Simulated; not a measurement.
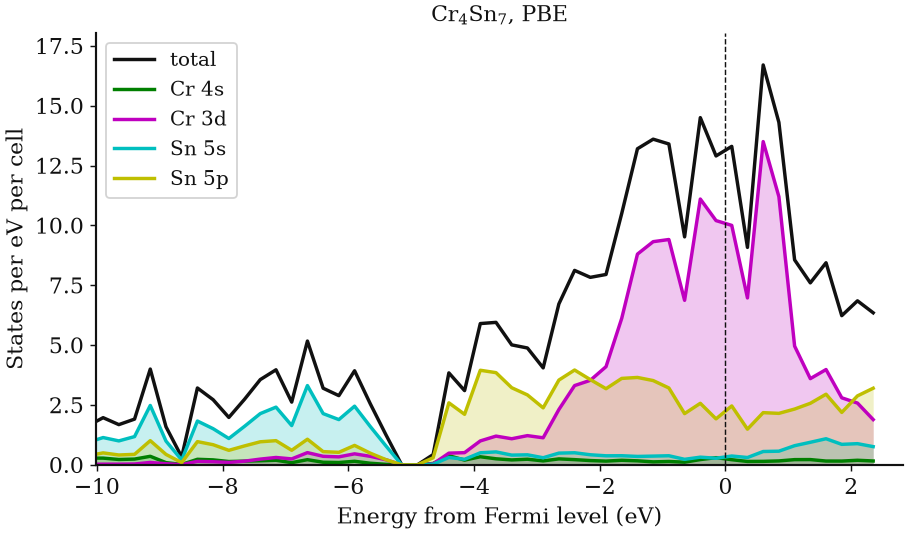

Density of states. Energies are counted from the Fermi level. The partial curves are projected on Löwdin-orthogonalised atomic shells.

System: Cr4Sn7 (defect cell), 11 atoms in the cell; a = 5.49 Å, b = 9.72 Å, c = 5.41 Å, α = 100.63°, β = 59.99°, γ = 108.56°.

Level of theory: DFT with PBE, PAW plane waves, no spin polarisation, 4×2×4 k mesh, Fermi-Dirac smearing of 0.1 eV.

What is the density of states at the Fermi level?

Answer. It is a metal. The density of states at the Fermi level is about 13 per eV and cell (mean within 0.25 eV), or 1.2 per atom.

Where is the centre of the Cr 3d band?

Answer. Over the range shown, the centre of the Cr 3d weight lies 0.5 eV below the Fermi level, and about 55 % of the shell is filled.

The run has no spin polarisation, so a magnetic state may lie lower. The atoms aren't at rest in this cell (largest force 3.0 eV/Å), so the relaxed material can differ.

Time and hardware: the run behind this (11 atoms in its input) needed 71 s (wall time) on 2 threads (processor not recorded). The program was a development build.
